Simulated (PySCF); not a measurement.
# C3H3N3, SMILES `c1ncncn1`: electronic structure

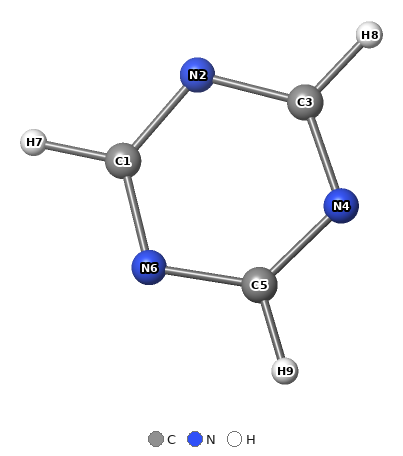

The molecule, with its atoms numbered as below. No frequency check shows the geometry to be a minimum.

Cartesian coordinates (Å):

```
C1       1.2416   -0.3351    0.0000
N2       0.3485   -1.3102    0.0000
C3      -0.9110   -0.9077    0.0000
N4      -1.3089    0.3533    0.0000
C5      -0.3306    1.2429    0.0000
N6       0.9604    0.9569    0.0000
H7       2.2873   -0.6172    0.0000
H8      -1.6783   -1.6721    0.0000
H9      -0.6091    2.2894    0.0000
```

## 1. Bonding charge

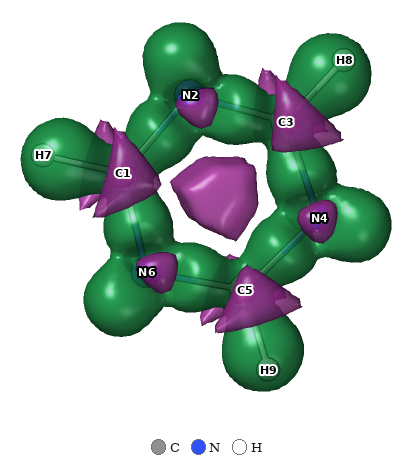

Deformation density (molecule less spherical, spin-averaged free atoms at the same positions), surfaces at ±0.1 e/Å³; green: gain, purple: loss.

PySCF calculation, r2SCAN/def2-SVPD, gas phase; geometry: GFN2-xTB.

> How much density has each bond gained at its critical point, relative to the free atoms?

C3–H8, C5–H9 and C1–H7: +0.79 e/Å³ at the bond critical point (bond length 1.08 Å). C1–N2, C3–N4, C5–N6, N2–C3 and 2 more like them: +0.56 e/Å³ at the bond critical point (bond length 1.32 Å). In all, 2.3 electrons gather in the regions of gain relative to the promolecule.

## 2. Local ionisation energy

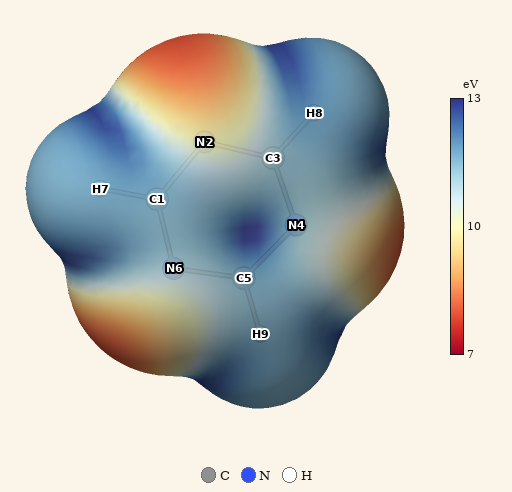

Average local ionisation energy on the surface of electron density 0.001 a.u.

> Locate the minima of the map.

The lowest value is 8.0 eV, 1.9 Å from N6, and at like points elsewhere. Further minima include 11.6 eV, 1.3 Å from H7, and at like points elsewhere. For comparison, the highest occupied orbital lies at −6.8 eV.

## 3. Stretching a bond

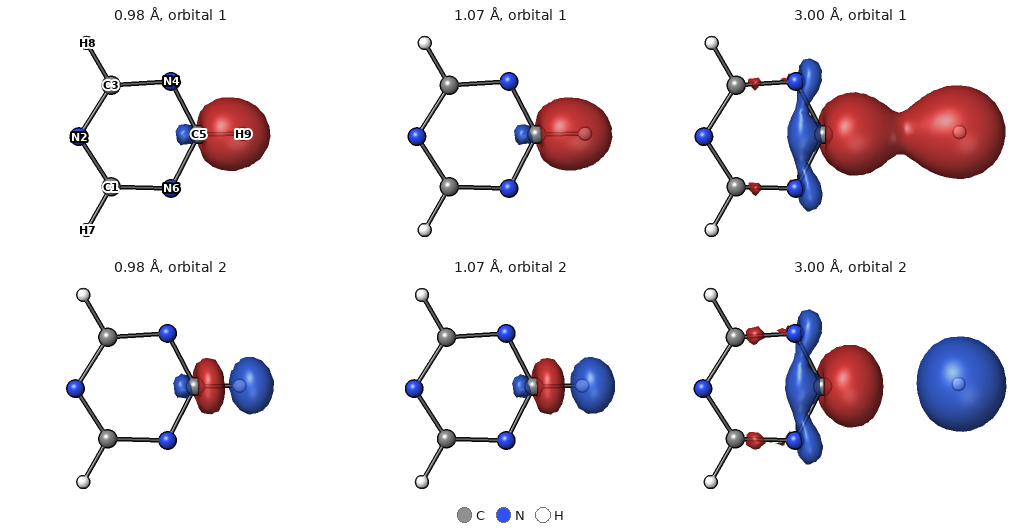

Rigid stretch of the C5–H9 bond. The two CASSCF(2,2) natural orbitals nearest half filling (orbital 1 the more occupied).

Level of theory: def2-SVP basis (PySCF), at a geometry from GFN2-xTB.

> How do the occupations change along the stretch?

0.98 Å: 1.99 and 0.01; 1.07 Å: 1.98 and 0.02; 3.00 Å: 1.27 and 0.73. At the longest distance computed (3.00 Å) they are 1.27 and 0.73, and the effective number of unpaired electrons is 1.7.

UHF's ⟨S²⟩ passes 1 along the scan (up to 1.38), so it also polarises electrons outside the stretched bond; its energy lowering isn't due to that bond alone.

UHF already breaks spin symmetry near equilibrium here (⟨S²⟩ = 0.05 at 1.07 Å), for reasons apart from this bond.

> How much energy does the stretch cost?

By CASSCF, 4.5 eV from the lowest point of the scan (1.07 Å) to 3.00 Å; RHF gives 7.9 eV from its own lowest point. The fragments aren't relaxed and dynamic correlation is missing, so this isn't a bond dissociation energy.

The PySCF runs shown took 32 s and 7.8 min on 1 thread of Arm Neoverse V2, with other jobs on the host.
